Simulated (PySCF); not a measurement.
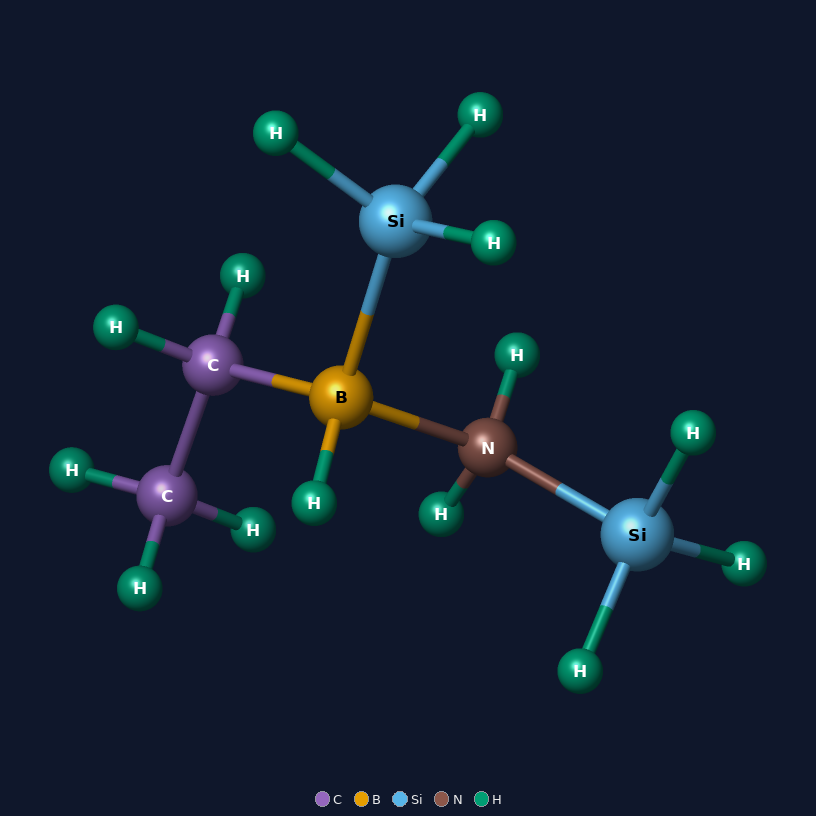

The computed structure is the end point of a GFN2-xTB optimisation. No frequency run is at hand to confirm it as a minimum. Properties computed with CAM-B3LYP/def2-SVPD, gas phase (PySCF 2.14.0). Excitations: vertical, linear response.

> What is the LUMO energy (Kohn–Sham orbital)?

0.20 eV.

> Estimate the dipole moment.

4.91 D.

> What is the HOMO energy (Kohn–Sham orbital)?

−8.28 eV.

> What is the brightest of the 8 lowest singlets?

7.41 eV.

The geometry is semi-empirical. Around B, Si such bond lengths and angles can be off by a tenth of an ångström or more and by several degrees, and values that hang on the shape move with them.

The TDDFT CAM-B3LYP/def2-SVPD run behind this (20 atoms in its input) took 2.1 min of wall time on one thread of Intel Xeon at 2.5 GHz, with a peak memory of 1.1 GiB. The host was shared, so the time is rough.
